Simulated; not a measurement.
A series of calculations on SnH₅F

**1. Relaxation**

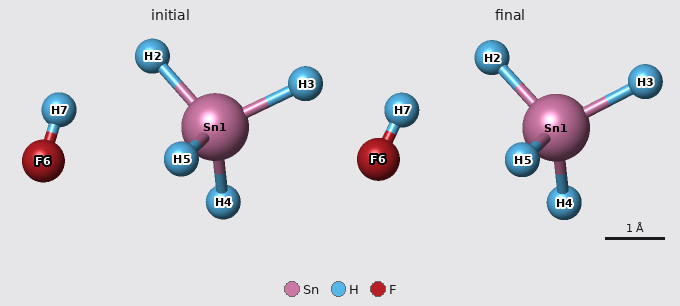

The structure of SnH5F before (left) and after (right) a relaxation, at one scale.

Style: ball-and-stick. Shown at a tilt.

The run was meant to prepare an end point of a later path (reaction) calculation, from a guessed geometry; whether the relaxed structure still is that end point isn't judged here.

All numbers below come from an electronic-structure code, RKS BLYP-D4/def2-SVP.

Input file:
```yaml
crystal:
  periodic: [false, false, false]
  atoms:
    - { symbol: Sn, position_ang: [0.190967, 0.0, -0.105317] }
    - { symbol: H, position_ang: [0.107805, 0.0, 1.6354] }
    - { symbol: H, position_ang: [1.869288, 0.0, -0.540396] }
    - { symbol: H, position_ang: [-0.553898, 1.428729, -0.716214] }
    - { symbol: H, position_ang: [-0.553898, -1.428729, -0.716214] }
    - { symbol: F, position_ang: [-2.479625, 2.0e-06, 1.412755] }
    - { symbol: H, position_ang: [-1.721939, -1.0e-06, 1.959285] }
basis:
  gaussian: { orbitals: def2-SVP }
hamiltonian:
  xc: blyp
  dispersion: d4
relax:
  f_tol: 0.03
  max_steps: 50
output:
  orbitals: {}
```

Launched with:
```bash
dft run input.yaml --threads 1 --pin off --max-ram 2048MiB --backend cpu --events-out ev --progress --plain --runs-dir out
```

> Summarise the run.

The largest move after the best rigid fit is that of F6, 0.095 Å. By element the largest moves are F 0.095 Å, H 0.049 Å, Sn 0.021 Å. Among the contacts that change: F6–H7 0.934 → 0.943 Å, Sn1–H2 1.743 → 1.749 Å. After 3 accepted moves (5 points after the start) the energy has fallen by 0.68 kJ/mol. The largest force component goes from 0.42 to 0.0053 eV/Å. The line search rejected the trial steps at points 1, 4 of the run, counted from 0.

**2. Relaxation**

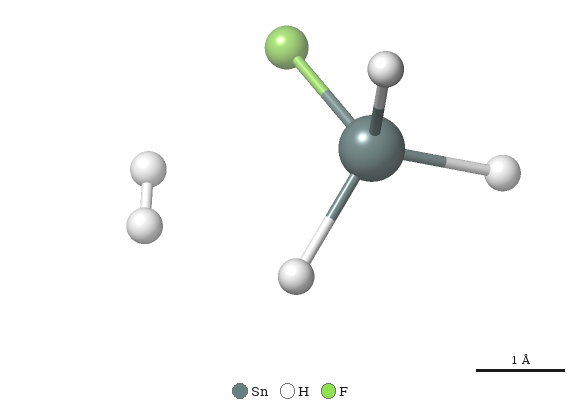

SnH5F, before the relaxation. The picture is a ball-and-stick view, seen at a tilt.

The run was meant to prepare an end point of a later path (reaction) calculation, from a guessed geometry; whether the relaxed structure still is that end point isn't judged here.

The calculation used RKS BLYP-D4/def2-SVP.

Input
```yaml
crystal:
  periodic: [false, false, false]
  atoms:
    - { symbol: Sn, position_ang: [-0.473633, 0.0, -0.446076] }
    - { symbol: H, position_ang: [0.161272, 0.0, 2.436417] }
    - { symbol: H, position_ang: [1.053241, 0.0, 0.358581] }
    - { symbol: H, position_ang: [-0.709581, 1.451654, -1.360955] }
    - { symbol: H, position_ang: [-0.709581, -1.451654, -1.360955] }
    - { symbol: F, position_ang: [-1.90533, 0.0, 0.830564] }
    - { symbol: H, position_ang: [-0.557688, 0.0, 2.471723] }
basis:
  gaussian: { orbitals: def2-SVP }
hamiltonian:
  xc: blyp
  dispersion: d4
relax:
  f_tol: 0.03
  max_steps: 50
```

Launched with:
```bash
dft run input.yaml --threads 1 --pin off --max-ram 2048MiB --backend cpu --events-out ev --progress --plain --runs-dir out
```

Question: What does the optimiser find from here?

Answer: The atom that moves furthest after the best rigid fit is H2 (1.33 Å). By element the largest moves are H 1.33 Å, F 0.52 Å, Sn 0.42 Å. Some distances before and after: Sn1–F6 1.918 → 1.979 Å, H2–H7 0.720 → 0.769 Å, Sn1–H3 1.726 → 1.731 Å. Among the angles between lasting bonds that change: H3–Sn1–F6 110.5° → 105.4°, H3–Sn1–H4 111.5° → 113.5°. After 16 geometry steps the energy has fallen by 23.7 kJ/mol. The largest force component goes from 1.9 to 0.012 eV/Å. The forces were under the threshold at step 5 (counted from 0), but the run went on from there. Cost: 28 s on 1 thread of Arm Neoverse V1 (shared host), peak memory 0.11 GiB.

Step by step:

| step | E − E(0), kJ/mol | largest force component, eV/Å |
| --- | --- | --- |
| 0 | 0.00 | 1.8569 |
| 1 | -15.11 | 0.2415 |
| 2 | -18.92 | 0.5576 |
| 3 | -21.83 | 0.0763 |
| 4 | -22.38 | 0.2096 |
| 5 | -23.25 | 0.0228 |
| 6 | -23.34 | 0.1093 |
| 7 | -23.44 | 0.0663 |
| 8 | -23.54 | 0.0601 |
| 9 | -23.60 | 0.0519 |
| 10 | -23.64 | 0.0546 |
| 11 | -23.65 | 0.1032 |
| 12 | -23.68 | 0.0537 |
| 13 | -23.70 | 0.0120 |
| 14 | -23.71 | 0.0076 |
| 15 | -23.71 | 0.0342 |
| 16 | -23.71 | 0.0122 |

Final geometry:

```xyz
7

Sn   -0.3800    0.0000   -0.8560
H    -0.2992    0.0000    3.6829
H     1.2920    0.0000   -0.4096
H    -0.8803    1.4478   -1.6598
H    -0.8803   -1.4478   -1.6598
F    -1.3812    0.0000    0.8512
H    -0.6123    0.0000    2.9804
```

After the run, drawn alike:

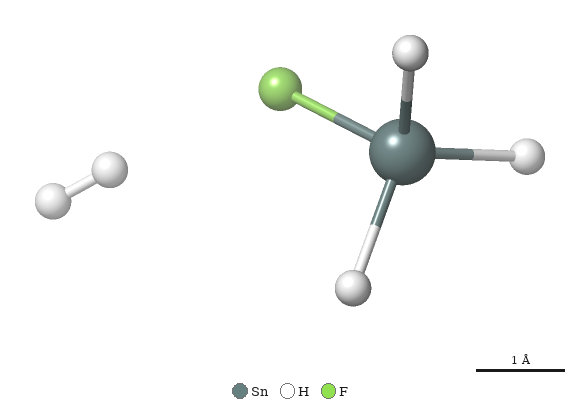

**3. Path**

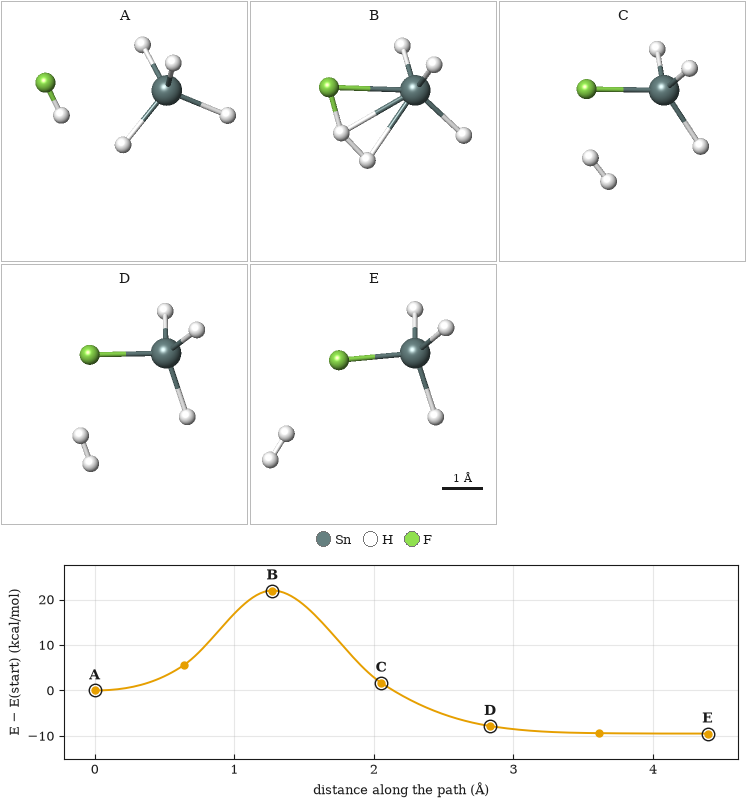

A nudged-elastic-band calculation for SnH5F. Images are numbered from 0 (start) to 6 (end). Frames A to E are images 0, 2, 3, 4, 6. The picture is a ball-and-stick view, seen at a tilt.

Method: RKS BLYP-D4/def2-SVP.

Input file:
```yaml
crystal:
  periodic: [false, false, false]
  atoms:
    - { symbol: Sn, position_ang: [0.198513, 0.0, -0.125467] }
    - { symbol: H, position_ang: [0.086106, 0.0, 1.620235] }
    - { symbol: H, position_ang: [1.888782, -1.0e-06, -0.508458] }
    - { symbol: H, position_ang: [-0.548324, 1.42776, -0.736884] }
    - { symbol: H, position_ang: [-0.548326, -1.427758, -0.736886] }
    - { symbol: F, position_ang: [-2.529162, -4.0e-06, 1.494148] }
    - { symbol: H, position_ang: [-1.688889, 5.0e-06, 1.922612] }
basis:
  gaussian: { orbitals: def2-SVP }
hamiltonian:
  xc: blyp
  dispersion: d4
neb:
  order_check: false
  images: 5
  f_tol: 0.05
  max_iterations: 60
  final_atoms:
    - { symbol: Sn, position_ang: [-0.20242872, -4.0e-08, -0.83385984] }
    - { symbol: H, position_ang: [-0.75713833, 1.05e-06, 3.67171964] }
    - { symbol: H, position_ang: [1.3907307, -3.1e-07, -0.158091] }
    - { symbol: H, position_ang: [-0.58551191, 1.44780087, -1.69971717] }
    - { symbol: H, position_ang: [-0.58551266, -1.44780113, -1.69971656] }
    - { symbol: F, position_ang: [-1.4325562, 6.0e-07, 0.71657884] }
    - { symbol: H, position_ang: [-0.96888287, 9.5e-07, 2.93238609] }
  initial_path:
    images:
      - { positions_ang: [[0.198513, 0.0, -0.125467], [0.086106, 0.0, 1.620235], [1.888782, -1.0e-06, -0.508458], [-0.548324, 1.42776, -0.736884], [-0.548326, -1.427758, -0.736886], [-2.529162, -4.0e-06, 1.494148], [-1.688889, 5.0e-06, 1.922612]] }
      - { positions_ang: [[0.13562661, 5.0e-08, -0.08003702], [0.04407152, 1.7e-07, 1.78023277], [1.81385701, -7.2e-07, -0.51539713], [-0.63074694, 1.42510672, -0.68724247], [-0.6307484, -1.42510528, -0.68724364], [-2.37450134, -2.48e-06, 1.21133509], [-1.49885845, 3.54e-06, 1.90765239]] }
      - { positions_ang: [[0.07274022, 1.0e-07, -0.03460704], [0.00203704, 3.4e-07, 1.94023055], [1.73893201, -4.4e-07, -0.52233626], [-0.71316988, 1.42245345, -0.63760093], [-0.71317081, -1.42245255, -0.63760129], [-2.21984068, -9.7e-07, 0.92852219], [-1.3088279, 2.08e-06, 1.89269279]] }
      - { positions_ang: [[0.00985382, 1.5e-07, 0.01082294], [-0.03999744, 5.1e-07, 2.10022832], [1.66400702, -1.7e-07, -0.5292754], [-0.79559281, 1.41980017, -0.5879594], [-0.79559321, -1.41979983, -0.58795893], [-2.06518002, 5.5e-07, 0.64570928], [-1.11879735, 6.2e-07, 1.87773318]] }
      - { positions_ang: [[-0.06090703, 9.0e-08, -0.27073799], [-0.27904441, 6.9e-07, 2.62405876], [1.57291491, -2.1e-07, -0.40554726], [-0.72556585, 1.42913374, -0.95854532], [-0.72556636, -1.4291336, -0.9585448], [-1.85430542, 5.7e-07, 0.66933247], [-1.06882586, 7.3e-07, 2.22928415]] }
      - { positions_ang: [[-0.13166787, 2.0e-08, -0.55229892], [-0.51809137, 8.7e-07, 3.1478892], [1.48182281, -2.6e-07, -0.28181913], [-0.65553888, 1.43846731, -1.32913124], [-0.65553951, -1.43846736, -1.32913068], [-1.64343081, 5.9e-07, 0.69295565], [-1.01885436, 8.4e-07, 2.58083512]] }
      - { positions_ang: [[-0.20242872, -4.0e-08, -0.83385984], [-0.75713833, 1.05e-06, 3.67171964], [1.3907307, -3.1e-07, -0.158091], [-0.58551191, 1.44780087, -1.69971717], [-0.58551266, -1.44780113, -1.69971656], [-1.4325562, 6.0e-07, 0.71657884], [-0.96888287, 9.5e-07, 2.93238609]] }
```

Run as
```bash
dft run input.yaml --threads 1 --pin off --max-ram 2048MiB --backend cpu --events-out ev --progress --plain --runs-dir out
```

Question: Describe the mechanism and the energy profile.

Answer: Breaking: F–H (0.94 → 2.26 Å), H–Sn (1.75 → 4.54 Å). Forming: H–H (1.80 → 0.77 Å), F–Sn (3.17 → 1.98 Å). Forward barrier 22.0 kcal/mol, backward barrier 31.5 kcal/mol, with image 2 at the top; the reaction energy is −9.5 kcal/mol. The band converged in 11 iterations. The largest component of the band force went from 3.8 to 0.021 eV/Å. The climbing image converged on the top of the path. Its vibrational analysis gives 2 imaginary modes over 30i cm⁻¹, so it isn't confirmed as a transition state.
